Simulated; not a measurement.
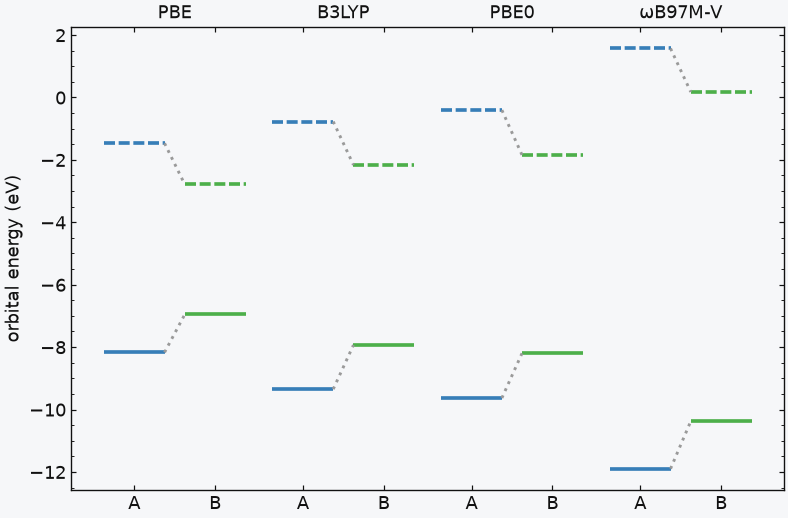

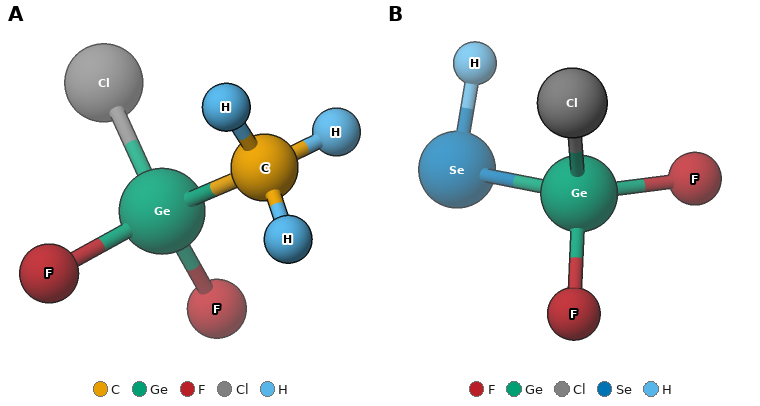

One change: A, CH₃ClF₂Ge (SMILES [CH3][Ge]([F])([F])[Cl]), becomes B, GeHSeClF₂ (SMILES [F][Ge]([F])([Cl])[SeH]). CH₃ on Ge is replaced by SeH. HOMO (solid) and LUMO (dashed) computed in def2-TZVPP at PBE0-D4/def2-TZVP geometries, both minima by their frequencies, gas phase. Empty levels above zero depend strongly on the basis.

> What does the change do to HOMO and LUMO?

PBE: the HOMO rises by 1.22 eV, the LUMO falls by 1.32 eV, and the separation goes from 6.70 to 4.17 eV. B3LYP: the HOMO rises by 1.41 eV, the LUMO falls by 1.39 eV, and the separation goes from 8.58 to 5.77 eV. PBE0: the HOMO rises by 1.44 eV, the LUMO falls by 1.45 eV, and the separation goes from 9.23 to 6.34 eV. ωB97M-V: the HOMO rises by 1.52 eV, the LUMO falls by 1.39 eV, and the separation goes from 13.47 to 10.55 eV.

> Do the functionals agree on the effect?

They agree on the direction for both levels; the HOMO shift lies between 1.22 and 1.52 eV and the LUMO shift between −1.45 and −1.32 eV, while the separations themselves differ by up to 6.8 eV between functionals.
